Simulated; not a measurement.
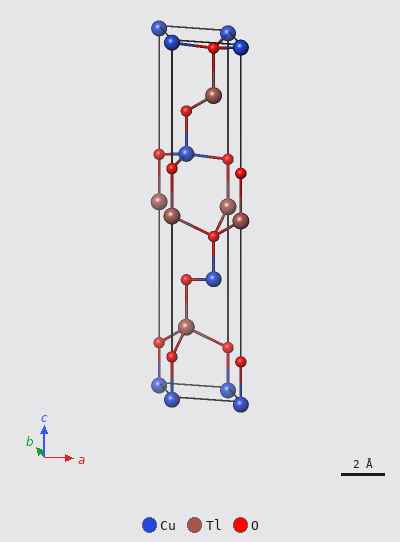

The structure as given in the input (ball-and-stick view of the cell 3 times as large as that of the calculation, set on its symmetry axes, seen slightly off an axis). Near neighbours in the crystal (not all of them lie inside the picture): Cu has 4 O at 2.00 to 2.04 Å; Tl has 4 O at 2.23 to 2.26 Å; O has 3 Cu at 2.00 Å and 1 Tl at 2.26 Å; O has 1 Cu at 2.04 Å and 3 Tl at 2.23 Å.

**Geometry relaxation of TlCuO2 (part 1 of 2)**

TlCuO2 (R3m, 4 atoms in the cell), computed with DFT, r2SCAN+rVV10, plane waves, PAW, no spin polarisation.

The structure was built on a prototype by a generator; it need not be a known phase. The geometry comes from this level: PBEsol.

Input file:
```yaml
crystal:
  lattice:
    - [1.7082793029, 0.9862755154, 5.6609573231]
    - [-1.7082793029, 0.9862755154, 5.6609573231]
    - [0.0, -1.9725510308, 5.6609573231]
  atoms:
    - { symbol: Cu, position: [1.0079273789, 0.0079273789, 0.0079273789] }
    - { symbol: Tl, position: [0.4934800594, 0.4934800594, 0.4934800594] }
    - { symbol: O, position: [0.3605403429, 0.3605403429, 0.3605403429] }
    - { symbol: O, position: [0.8880522188, 0.8880522188, 0.8880522188] }
kpoints:
  mp_grid: { grid: [8, 8, 8] }
hamiltonian:
  xc: r2scan
  dispersion: rvv10
scf:
  occupations: { method: fermi_dirac, width: 0.03 }
relax:
  f_tol: 0.01
  cell: {}
  max_steps: 120
```

Machine: 2 threads of Arm Neoverse V1, 24 GiB of memory available, shared host.

Run as:
```bash
dft run input.yaml --threads 2 --pin off --max-ram 2211MiB --backend cpu --events-out ev --progress --plain --runs-dir out
```

The program's output:
```
basis.fft_grid_basis auto: the FFT boxes are laid along the combinations [[1, 0, -1], [0, 1, -1], [0, 0, 1]] of the cell's own vectors, 3.417, 3.417 and 5.995 Å long. The dense box has 30×30×50 points. Along the cell's own vectors, as sized, it would have 50×50×50, 2.78 times as many. Of the 6 symmetry operations that the crystal satisfies within crystal.symmetry.tolerance (time reversal apart; of a slab, those that keep its plane) the dense box along the cell's own vectors carries 6, and the one as laid loses 4 of those. basis.fft_grid_basis: typed keeps the cell's own vectors: state it where this run's energies or levels are differenced outside the engine with another run's, or held beside a run that keeps those vectors.
Engine: dft, aarch64-unknown-linux-gnu
Pseudopotentials: kind: paw
Pseudopotential: Cu, paw, valence charge 19, recommended cutoff 500 eV (meta_gga), Cu.paw
Pseudopotential: Tl, paw, valence charge 13, recommended cutoff 500 eV (meta_gga), Tl.paw
Pseudopotential: O, paw, valence charge 6, recommended cutoff 500 eV (meta_gga), O.paw
Functional definition: r2SCAN+rVV10
  parameter k0 = 0.174
  parameter k1 = 0.065
  parameter a1 = 4.9479
  exchange = r2scan_x(k0 = k0, k1 = k1, a1 = a1)
  correlation = r2scan_c + rvv10(11.95, 0.0093)
Crystal: 4 atoms, lattice volume = 57.227 Å³
Basis set: ecut = 500 eV, 1455 PW (Γ), FFT grids on a1−a3, a2−a3, a3, exchange–correlation on 120×120×200 points (64 copies of the dense FFT grid, shifted against one another)
Bands: 27, of which v1, the nominal top of the filled ones, is band 22 counted from 1 (21 counted from 0)
Symmetry: 6 space group operations
Space group: R3m (ITA 160), of the structure as read, at distance tolerance 3.9e-5 Å
k-points: 65 of 512 (time reversal used)
Non-local potential: Cu, projectors of the file, l = 0: 3, l = 1: 2, l = 2: 3, l = 3: 1
Non-local potential: Tl, projectors of the file, l = 0: 2, l = 1: 2, l = 2: 2, l = 3: 1
Non-local potential: O, projectors of the file, l = 0: 2, l = 1: 2, l = 2: 1
PAW form: soft (Blöchl's): semilocal exchange-correlation on the pseudo side does not see the compensation charge
rVV10 density: all electrons in the spheres
PAW frozen core: Cu, regenerated for the run's functional (the file was generated under x = pbe(κ = 0.804, μ = 0.2195149727645171), c = pbe(β = 0.06672455060314922))
PAW frozen core: Tl, regenerated for the run's functional (the file was generated under x = pbe(κ = 0.804, μ = 0.2195149727645171), c = pbe(β = 0.06672455060314922))
PAW frozen core: O, regenerated for the run's functional (the file was generated under x = pbe(κ = 0.804, μ = 0.2195149727645171), c = pbe(β = 0.06672455060314922))
PAW one-centre angular grid: Cu, 590 points (default); XC on 160 Gauss nodes
PAW one-centre angular grid: Tl, 590 points (default); XC on 160 Gauss nodes
PAW one-centre angular grid: O, 302 points (default); XC on 160 Gauss nodes
Initial density: superposition of atomic densities (neutral atoms: chi_scale 0, normalization atom), corrected by the library's trained network
Initial wavefunctions: pseudopotential atomic-orbital guess
Functional: x = r2scan, c = r2scan + rvv10(b = 11.95, C = 0.0093); τ floored in thin density (d = 2e-4 eV/Å³)
SCF iter   1: F=—  HF=-19218.942418 eV  |F-HF|=—  |Δ(HF+E_count)|=         —  Δρ=1.95e-2  dr2=1.42e-1  dr2_τ=8.54e-2  ethr=1.77e-3  ⟨swp⟩=5.7  Hψ=7317  notcnv=0
preconditioner: auto → LDOS  [metal: Δε(μ)=0.004 eV  Ē_g=12.912 eV  σ=0.030 eV  W_gap=0.04  n_scr=22 (ndim 8)  ℏωp=29.5 eV  f_vac=0.056  D(μ)=3.01/eV (n_scr^D=28)  β→1.0]
SCF iter   2: F=—  HF=-19218.974443 eV  |F-HF|=—  |Δ(HF+E_count)|=   3.20e-2  Δρ=5.99e-3  dr2=2.61e-2  dr2_τ=1.92e-3  ethr=3.23e-4  ⟨swp⟩=2.0  Hψ=3623  notcnv=0  defer=19
SCF iter   3: F=—  HF=-19218.968427 eV  |F-HF|=—  |Δ(HF+E_count)|=   6.02e-3  Δρ=1.05e-2  dr2=5.04e-2  dr2_τ=4.46e-4  ethr=5.92e-5  ⟨swp⟩=2.2  Hψ=3492  notcnv=0  defer=19
SCF iter   4: F=—  HF=-19218.963763 eV  |F-HF|=—  |Δ(HF+E_count)|=   4.66e-3  Δρ=5.44e-3  dr2=1.37e-2  dr2_τ=2.15e-4  ethr=5.92e-5  ⟨swp⟩=2.0  Hψ=1958  notcnv=0  defer=19
SCF iter   5: F=—  HF=-19218.962420 eV  |F-HF|=—  |Δ(HF+E_count)|=   1.34e-3  Δρ=2.76e-3  dr2=3.67e-3  dr2_τ=3.16e-5  ethr=3.12e-5  ⟨swp⟩=1.3  Hψ=1753  notcnv=0  defer=19
SCF iter   6: F=—  HF=-19218.962040 eV  |F-HF|=—  |Δ(HF+E_count)|=   3.80e-4  Δρ=7.48e-4  dr2=2.38e-4  dr2_τ=3.90e-6  ethr=8.34e-6  ⟨swp⟩=1.0  Hψ=1841  notcnv=0  defer=19
SCF iter   7: F=—  HF=-19218.962027 eV  |F-HF|=—  |Δ(HF+E_count)|=   1.32e-5  Δρ=2.36e-4  dr2=2.40e-5  dr2_τ=3.69e-7  ethr=5.41e-7  ⟨swp⟩=1.1  Hψ=2115  notcnv=0  defer=18
SCF iter   8: F=—  HF=-19218.962015 eV  |F-HF|=—  |Δ(HF+E_count)|=   1.17e-5  Δρ=9.70e-5  dr2=4.42e-6  dr2_τ=4.61e-8  ethr=5.45e-8  ⟨swp⟩=1.0  Hψ=1745  notcnv=0  defer=18
SCF iter   9: F=—  HF=-19218.962015 eV  |F-HF|=—  |Δ(HF+E_count)|=   4.60e-7  Δρ=2.19e-5  dr2=3.73e-7  dr2_τ=1.26e-8  ethr=1.00e-8  ⟨swp⟩=2.0  Hψ=1971  notcnv=0  defer=18
SCF iter  10: F=-19218.962015 eV  HF=-19218.962015 eV  |F-HF|=3.32e-8  |Δ(HF+E_count)|=   4.13e-8  Δρ=8.07e-6  dr2=3.85e-8  dr2_τ=1.60e-9  ethr=2.27e-10  ⟨swp⟩=4.0  Hψ=5929  notcnv=0
SCF 1 converged in 10 iterations: F = -19218.962015 eV  dr2 = 3.85e-8
  greatest PAW one-centre occupation: 1.000 electrons in one spin orbital (limit 2), on the Cu atom at site 0 (counted from 0), in its partial waves of l = 0
relax step   1: F+E_penalty+E_count = -19218.96201485 eV  Δ(F+E_penalty+E_count) = +0.000e0 eV  max|allowed force component| = 1.406e-1 eV/Å  Δτ_max = 0.0000 Å  P = -0.347 GPa  Ω = 57.227 Å³  (10 SCF iters, dr2 threshold 1.00e-7 eV, accepted)
Crystal: 4 atoms, lattice volume = 57.057 Å³
Basis set: ecut = 500 eV, 1443 PW (Γ), FFT grids on a1−a3, a2−a3, a3, exchange–correlation on 120×120×200 points (64 copies of the dense FFT grid, shifted against one another)
rVV10 density: all electrons in the spheres
Initial density: handed on by an earlier stage of this run
Initial wavefunctions: those handed on with the density
iter 1 solved again at ethr=6.78e-6 eV; its pass at ethr=3.10e-3 eV (dr2=2.99e-3 eV) is discarded
SCF iter   1: F=—  HF=-19218.962760 eV  |F-HF|=—  |Δ(HF+E_count)|=         —  Δρ=2.22e-3  dr2=2.95e-3  dr2_τ=4.42e-3  ethr=6.78e-6  ⟨swp⟩=2.7  Hψ=8336  notcnv=0
preconditioner: auto → LDOS  [metal: Δε(μ)=0.010 eV  Ē_g=12.839 eV  σ=0.030 eV  W_gap=0.09  n_scr=22 (ndim 8)  ℏωp=29.5 eV  f_vac=0.052  D(μ)=2.82/eV (n_scr^D=28)  β→1.0]
SCF iter   2: F=—  HF=-19218.963707 eV  |F-HF|=—  |Δ(HF+E_count)|=   9.48e-4  Δρ=1.05e-3  dr2=7.80e-4  dr2_τ=3.74e-5  ethr=6.70e-6  ⟨swp⟩=2.0  Hψ=3165  notcnv=0
SCF iter   3: F=—  HF=-19218.963582 eV  |F-HF|=—  |Δ(HF+E_count)|=   1.26e-4  Δρ=8.37e-4  dr2=4.10e-4  dr2_τ=1.02e-5  ethr=1.77e-6  ⟨swp⟩=2.0  Hψ=2641  notcnv=0
SCF iter   4: F=—  HF=-19218.963539 eV  |F-HF|=—  |Δ(HF+E_count)|=   4.27e-5  Δρ=3.34e-4  dr2=6.52e-5  dr2_τ=1.36e-6  ethr=9.31e-7  ⟨swp⟩=1.0  Hψ=1755  notcnv=0
SCF iter   5: F=—  HF=-19218.963529 eV  |F-HF|=—  |Δ(HF+E_count)|=   1.03e-5  Δρ=2.42e-4  dr2=2.75e-5  dr2_τ=3.46e-7  ethr=1.48e-7  ⟨swp⟩=1.0  Hψ=1755  notcnv=0
SCF iter   6: F=—  HF=-19218.963526 eV  |F-HF|=—  |Δ(HF+E_count)|=   3.15e-6  Δρ=5.50e-5  dr2=2.20e-6  dr2_τ=5.72e-8  ethr=6.25e-8  ⟨swp⟩=2.0  Hψ=2040  notcnv=0
SCF iter   7: F=—  HF=-19218.963525 eV  |F-HF|=—  |Δ(HF+E_count)|=   2.99e-7  Δρ=4.82e-5  dr2=8.93e-7  dr2_τ=2.34e-8  ethr=5.00e-9  ⟨swp⟩=2.6  Hψ=2896  notcnv=0
SCF iter   8: F=-19218.963525 eV  HF=-19218.963525 eV  |F-HF|=5.42e-8  |Δ(HF+E_count)|=   1.24e-7  Δρ=1.26e-5  dr2=7.00e-8  dr2_τ=1.25e-9  ethr=9.09e-10  ⟨swp⟩=3.9  Hψ=5286  notcnv=0
SCF 2 converged in 8 iterations: F = -19218.963525 eV  dr2 = 7.00e-8
relax step   2: F+E_penalty+E_count = -19218.96352528 eV  Δ(F+E_penalty+E_count) = -1.510e-3 eV  max|allowed force component| = 7.217e-2 eV/Å  Δτ_max = 0.0082 Å  P = +0.172 GPa  Ω = 57.057 Å³  energy of the carried Pulay correction = +8.309e-5 eV  (8 SCF iters, dr2 threshold 4.00e-7 eV, accepted)
Crystal: 4 atoms, lattice volume = 57.207 Å³
rVV10 density: all electrons in the spheres
iter 1 solved again at ethr=1.68e-5 eV; its pass at ethr=3.10e-3 eV (dr2=7.41e-3 eV) is discarded
SCF iter   1: F=—  HF=-19218.963109 eV  |F-HF|=—  |Δ(HF+E_count)|=         —  Δρ=3.69e-3  dr2=7.35e-3  dr2_τ=7.83e-3  ethr=1.68e-5  ⟨swp⟩=1.0  Hψ=7293  notcnv=0
preconditioner: auto → LDOS  [metal: Δε(μ)=0.025 eV  Ē_g=12.818 eV  σ=0.030 eV  W_gap=0.20  n_scr=22 (ndim 8)  ℏωp=29.5 eV  f_vac=0.054  D(μ)=2.90/eV (n_scr^D=28)  β→1.0]
SCF iter   2: F=—  HF=-19218.964532 eV  |F-HF|=—  |Δ(HF+E_count)|=   1.42e-3  Δρ=1.65e-3  dr2=1.72e-3  dr2_τ=5.89e-5  ethr=1.67e-5  ⟨swp⟩=2.8  Hψ=3087  notcnv=0
SCF iter   3: F=—  HF=-19218.964464 eV  |F-HF|=—  |Δ(HF+E_count)|=   6.85e-5  Δρ=1.77e-3  dr2=1.56e-3  dr2_τ=3.53e-5  ethr=3.91e-6  ⟨swp⟩=2.0  Hψ=2770  notcnv=0
SCF iter   4: F=—  HF=-19218.964258 eV  |F-HF|=—  |Δ(HF+E_count)|=   2.06e-4  Δρ=3.58e-4  dr2=6.05e-5  dr2_τ=5.36e-6  ethr=3.54e-6  ⟨swp⟩=2.2  Hψ=2249  notcnv=0
SCF iter   5: F=—  HF=-19218.964255 eV  |F-HF|=—  |Δ(HF+E_count)|=   2.75e-6  Δρ=3.80e-4  dr2=6.20e-5  dr2_τ=8.46e-7  ethr=1.37e-7  ⟨swp⟩=2.0  Hψ=3085  notcnv=0
SCF iter   6: F=—  HF=-19218.964248 eV  |F-HF|=—  |Δ(HF+E_count)|=   7.36e-6  Δρ=6.83e-5  dr2=3.81e-6  dr2_τ=1.02e-7  ethr=1.37e-7  ⟨swp⟩=2.0  Hψ=2056  notcnv=0
SCF iter   7: F=—  HF=-19218.964248 eV  |F-HF|=—  |Δ(HF+E_count)|=   4.26e-7  Δρ=5.14e-5  dr2=1.37e-6  dr2_τ=2.12e-8  ethr=8.67e-9  ⟨swp⟩=2.6  Hψ=2724  notcnv=0
SCF iter   8: F=-19218.964247 eV  HF=-19218.964247 eV  |F-HF|=8.89e-8  |Δ(HF+E_count)|=   1.65e-7  Δρ=1.19e-5  dr2=1.03e-7  dr2_τ=5.75e-9  ethr=7.40e-10  ⟨swp⟩=3.0  Hψ=6343  notcnv=0
SCF 3 converged in 8 iterations: F = -19218.964247 eV  dr2 = 1.03e-7
relax step   3: F+E_penalty+E_count = -19218.96424731 eV  Δ(F+E_penalty+E_count) = -7.220e-4 eV  max|allowed force component| = 2.745e-2 eV/Å  Δτ_max = 0.0114 Å  P = +0.014 GPa  Ω = 57.207 Å³  energy of the carried Pulay correction = +9.623e-6 eV  (8 SCF iters, dr2 threshold 3.26e-7 eV, accepted)
Crystal: 4 atoms, lattice volume = 57.206 Å³
rVV10 density: all electrons in the spheres
iter 1 solved again at ethr=1.45e-7 eV; its pass at ethr=3.10e-3 eV (dr2=6.37e-5 eV) is discarded
SCF iter   1: F=—  HF=-19218.964001 eV  |F-HF|=—  |Δ(HF+E_count)|=         —  Δρ=4.67e-4  dr2=6.62e-5  dr2_τ=6.53e-4  ethr=1.45e-7  ⟨swp⟩=2.0  Hψ=8293  notcnv=0
preconditioner: auto → LDOS  [metal: Δε(μ)=0.023 eV  Ē_g=12.815 eV  σ=0.030 eV  W_gap=0.19  n_scr=22 (ndim 8)  ℏωp=29.5 eV  f_vac=0.054  D(μ)=2.82/eV (n_scr^D=28)  β→1.0]
SCF iter   2: F=—  HF=-19218.964340 eV  |F-HF|=—  |Δ(HF+E_count)|=   3.39e-4  Δρ=2.89e-4  dr2=5.39e-5  dr2_τ=9.97e-7  ethr=1.45e-7  ⟨swp⟩=2.0  Hψ=3230  notcnv=0
SCF iter   3: F=—  HF=-19218.964332 eV  |F-HF|=—  |Δ(HF+E_count)|=   8.41e-6  Δρ=1.21e-4  dr2=1.02e-5  dr2_τ=1.80e-7  ethr=1.23e-7  ⟨swp⟩=2.5  Hψ=2842  notcnv=0
SCF iter   4: F=—  HF=-19218.964327 eV  |F-HF|=—  |Δ(HF+E_count)|=   4.29e-6  Δρ=9.54e-5  dr2=4.67e-6  dr2_τ=1.56e-7  ethr=2.31e-8  ⟨swp⟩=2.0  Hψ=2026  notcnv=0
SCF iter   5: F=—  HF=-19218.964327 eV  |F-HF|=—  |Δ(HF+E_count)|=   6.75e-7  Δρ=2.48e-5  dr2=4.28e-7  dr2_τ=1.04e-8  ethr=1.06e-8  ⟨swp⟩=3.0  Hψ=2963  notcnv=0
SCF iter   6: F=—  HF=-19218.964327 eV  |F-HF|=—  |Δ(HF+E_count)|=   2.04e-8  Δρ=3.01e-5  dr2=3.49e-7  dr2_τ=3.10e-9  ethr=9.73e-10  ⟨swp⟩=2.0  Hψ=3185  notcnv=0
SCF iter   7: F=-19218.964327 eV  HF=-19218.964327 eV  |F-HF|=1.88e-8  |Δ(HF+E_count)|=   4.82e-8  Δρ=5.67e-6  dr2=2.30e-8  dr2_τ=6.54e-10  ethr=1.07e-10  ⟨swp⟩=3.0  Hψ=6358  notcnv=0
SCF 4 converged in 7 iterations: F = -19218.964327 eV  dr2 = 2.30e-8
relax step   4: F+E_penalty+E_count = -19218.96432663 eV  Δ(F+E_penalty+E_count) = -7.932e-5 eV  max|allowed force component| = 1.870e-2 eV/Å  Δτ_max = 0.0027 Å  P = +0.004 GPa  Ω = 57.206 Å³  energy of the carried Pulay correction = +1.031e-5 eV  (7 SCF iters, dr2 threshold 4.71e-8 eV, accepted)
Crystal: 4 atoms, lattice volume = 57.196 Å³
rVV10 density: all electrons in the spheres
iter 1 solved again at ethr=3.32e-7 eV; its pass at ethr=3.10e-3 eV (dr2=1.46e-4 eV) is discarded
```

The r2SCAN+rVV10 relaxation behind this (4 atoms in its input) needed 1.9 min on 2 threads of Arm Neoverse V1. The machine was shared with other jobs. The program was a development build.
